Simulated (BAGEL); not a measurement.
# CH4S3 (SMILES CSSS): HF/6-31G(d) (density fitting with qzvpp-jkfit, spherical functions)

What is the vertical ionisation energy of CH4S3 at HF/6-31G* (density fitting with qzvpp-jkfit, spherical functions)? 

The calculation is run with BAGEL 1.2.2.

## 1. The system as given

CH4S3: 8 atoms, total charge 0, spin state singlet. As SMILES, `CSSS`. Geometry: relaxed at PBE0-D4/def2-TZVP. This is one conformer, not always the lowest.

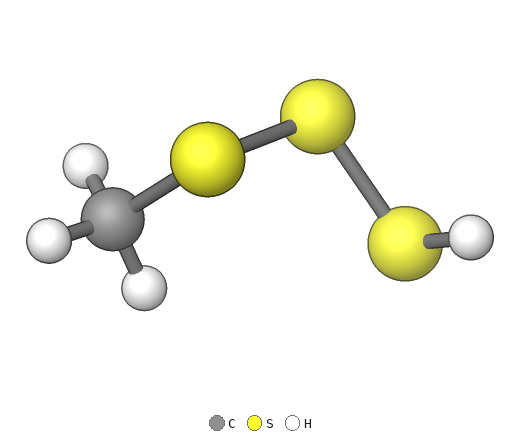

The structure, seen from a chosen angle (carbon grey, sulfur yellow, hydrogen white).

## 2. A single-point energy at HF/6-31G(d) (density fitting with qzvpp-jkfit, spherical functions)

The input, job.json:

```json
{ "bagel": [

{
  "title": "molecule",
  "basis": "6-31gs.json",
  "df_basis": "qzvpp-jkfit",
  "angstrom": true,
  "geometry": [
    { "atom": "C", "xyz": [      -0.366300,       1.334000,      -0.435400 ] },
    { "atom": "S", "xyz": [       0.853800,       0.635100,       0.690700 ] },
    { "atom": "S", "xyz": [       1.307800,      -1.140400,      -0.181900 ] },
    { "atom": "S", "xyz": [      -0.177000,      -2.476100,       0.306200 ] },
    { "atom": "H", "xyz": [       0.045200,       1.431600,      -1.439100 ] },
    { "atom": "H", "xyz": [      -0.615700,       2.322700,      -0.044000 ] },
    { "atom": "H", "xyz": [      -1.264900,       0.717100,      -0.447100 ] },
    { "atom": "H", "xyz": [       0.309100,      -2.881100,       1.494900 ] }
  ]
},

{
  "title": "hf"
},

{
  "title": "print",
  "file": "orbitals.molden",
  "orbitals": true
}

]}
```

The basis set 6-31G* is read from a file made from the Basis Set Exchange's data (not shown).

Run with:

```console
$ BAGEL_NUM_THREADS=1 BAGEL job.json > job.out
```

The log of the run:

```text
* using 1 threads per process

  ===============================================================
  ===============================================================

  *** Geometry ***

  { "atom" : "C", "xyz" : [     -0.692207,      2.520895,     -0.822787 ] },
  { "atom" : "S", "xyz" : [      1.613448,      1.200165,      1.305234 ] },
  { "atom" : "S", "xyz" : [      2.471384,     -2.155044,     -0.343741 ] },
  { "atom" : "S", "xyz" : [     -0.334482,     -4.679151,      0.578634 ] },
  { "atom" : "H", "xyz" : [      0.085416,      2.705332,     -2.719505 ] },
  { "atom" : "H", "xyz" : [     -1.163504,      4.389267,     -0.083148 ] },
  { "atom" : "H", "xyz" : [     -2.390315,      1.355123,     -0.844897 ] },
  { "atom" : "H", "xyz" : [      0.584114,     -5.444490,      2.824952 ] },

  Number of auxiliary basis functions:      531

  Since a DF basis is specified, we compute 2- and 3-index integrals:
    o Being stored without compression. Storage requirement is 0.025 GB

  Number of basis functions:       76
  Number of electrons      :       58

    * METHOD: MOLECULE                             0.30

  *** RHF ***

  === Nuclear Repulsion ===
   278.6670297060

      * DIIS with orbital gradients will be used.

  === RHF iteration (6-31gs.json) ===
      0      -1232.64996334          0.01009292           0.08
      1      -1232.70764532          0.00345818           0.08
      2      -1232.71519971          0.00134163           0.08
      3      -1232.71658727          0.00021411           0.08
      4      -1232.71664620          0.00005898           0.08
      5      -1232.71665437          0.00001911           0.08
      6      -1232.71665525          0.00000661           0.08
      7      -1232.71665538          0.00000234           0.08
      8      -1232.71665539          0.00000073           0.08
      9      -1232.71665539          0.00000022           0.08
     10      -1232.71665539          0.00000009           0.08
     11      -1232.71665539          0.00000004           0.08
     12      -1232.71665539          0.00000001           0.08
     13      -1232.71665539          0.00000000           0.08
    * SCF iteration converged.

    * Permanent dipole moment:
           (    0.431475,    -0.292809,    -0.047849) a.u.

    * METHOD: HF                                   1.27

    * METHOD: PRINT                                0.02

  ===============================================================
```

It took 1.7 s on 1 thread of Arm Neoverse V1, shared host; peak memory 0.12 GiB.

## 3. The doublet cation, same level

The input, calc.json:

```json
{ "bagel" : [

{
  "title" : "molecule",
  "basis" : "6-31gs.json",
  "df_basis" : "qzvpp-jkfit",
  "angstrom" : "true",
  "geometry" : [
    { "atom" : "C", "xyz" : [      -0.366300,       1.334000,      -0.435400 ] },
    { "atom" : "S", "xyz" : [       0.853800,       0.635100,       0.690700 ] },
    { "atom" : "S", "xyz" : [       1.307800,      -1.140400,      -0.181900 ] },
    { "atom" : "S", "xyz" : [      -0.177000,      -2.476100,       0.306200 ] },
    { "atom" : "H", "xyz" : [       0.045200,       1.431600,      -1.439100 ] },
    { "atom" : "H", "xyz" : [      -0.615700,       2.322700,      -0.044000 ] },
    { "atom" : "H", "xyz" : [      -1.264900,       0.717100,      -0.447100 ] },
    { "atom" : "H", "xyz" : [       0.309100,      -2.881100,       1.494900 ] }
  ]
},

{ "title" : "uhf", "charge" : 1, "nopen" : 1 },

{ "title" : "print", "file" : "orbitals.molden", "orbitals" : "true" }

]}
```

The basis set 6-31G* is read from a file made from the Basis Set Exchange's data (not shown).

Run with:

```console
$ BAGEL_NUM_THREADS=1 BAGEL calc.json > calc.out
```

The log of the run:

```text
* using 1 threads per process

  ===============================================================
  ===============================================================

  *** Geometry ***

  { "atom" : "C", "xyz" : [     -0.692207,      2.520895,     -0.822787 ] },
  { "atom" : "S", "xyz" : [      1.613448,      1.200165,      1.305234 ] },
  { "atom" : "S", "xyz" : [      2.471384,     -2.155044,     -0.343741 ] },
  { "atom" : "S", "xyz" : [     -0.334482,     -4.679151,      0.578634 ] },
  { "atom" : "H", "xyz" : [      0.085416,      2.705332,     -2.719505 ] },
  { "atom" : "H", "xyz" : [     -1.163504,      4.389267,     -0.083148 ] },
  { "atom" : "H", "xyz" : [     -2.390315,      1.355123,     -0.844897 ] },
  { "atom" : "H", "xyz" : [      0.584114,     -5.444490,      2.824952 ] },

  Number of auxiliary basis functions:      531

  Since a DF basis is specified, we compute 2- and 3-index integrals:
    o Being stored without compression. Storage requirement is 0.025 GB

  Number of basis functions:       76
  Number of electrons      :       58

    * METHOD: MOLECULE                             0.30

  *** Open-shell HF ***

  === Nuclear Repulsion ===
   278.6670297060

      * DIIS with orbital gradients will be used.

  === UHF iteration (6-31gs.json) ===
      0      -1232.27621605          0.02427869           0.16
      1      -1232.36957890          0.00967019           0.16
      2      -1232.38619621          0.00477160           0.16
      3      -1232.39174828          0.00150379           0.16
      4      -1232.39504372          0.00105607           0.16
      5      -1232.39770741          0.00106061           0.16
      6      -1232.40019715          0.00095747           0.16
      7      -1232.40545517          0.00057707           0.16
      8      -1232.40560092          0.00087659           0.16
      9      -1232.40692301          0.00036735           0.16
     10      -1232.40707877          0.00057861           0.16
     11      -1232.40760215          0.00024002           0.16
     12      -1232.40771892          0.00005100           0.16
     13      -1232.40772473          0.00004021           0.16
     14      -1232.40772856          0.00001124           0.16
     15      -1232.40772947          0.00000390           0.16
     16      -1232.40772969          0.00000261           0.16
     17      -1232.40772981          0.00000190           0.16
     18      -1232.40772989          0.00000115           0.16
     19      -1232.40772992          0.00000077           0.16
     20      -1232.40772992          0.00000042           0.16
     21      -1232.40772992          0.00000020           0.16
     22      -1232.40772992          0.00000009           0.16
     23      -1232.40772992          0.00000004           0.16
     24      -1232.40772992          0.00000003           0.16
     25      -1232.40772992          0.00000002           0.16
     26      -1232.40772992          0.00000001           0.15
     27      -1232.40772992          0.00000001           0.15
    * SCF iteration converged.

    * S^2 (UHF) is 0.7667

    * Permanent dipole moment:
           (    0.349721,    -1.351611,    -0.378411) a.u.

    * METHOD: UHF                                  4.61

    * METHOD: PRINT                                0.02

  ===============================================================
```

Run time: 5.1 s. Hardware: 1 thread of Arm Neoverse V1, shared host; peak memory 0.12 GiB.

## 4. Summary of results

At HF/6-31G* (density fitting with qzvpp-jkfit, spherical functions):

```
                                          quantity           value
                       singlet CH4S3: total energy  -1232.71666 Eh
                      singlet CH4S3: dipole moment          1.33 D
                        singlet CH4S3: HOMO energy        -9.87 eV
                        singlet CH4S3: LUMO energy         2.60 eV
                      singlet CH4S3: HOMO–LUMO gap        12.46 eV
                      doublet cation: total energy  -1232.40773 Eh
                              doublet cation: ⟨S²⟩           0.767
vertical ionisation energy (to the doublet cation)        8.406 eV
```

What this shows: Removing an electron at fixed nuclei costs 8.41 eV (811 kJ/mol). The negative HOMO energy of the first species, 9.87 eV, lies 1.46 eV above that difference.
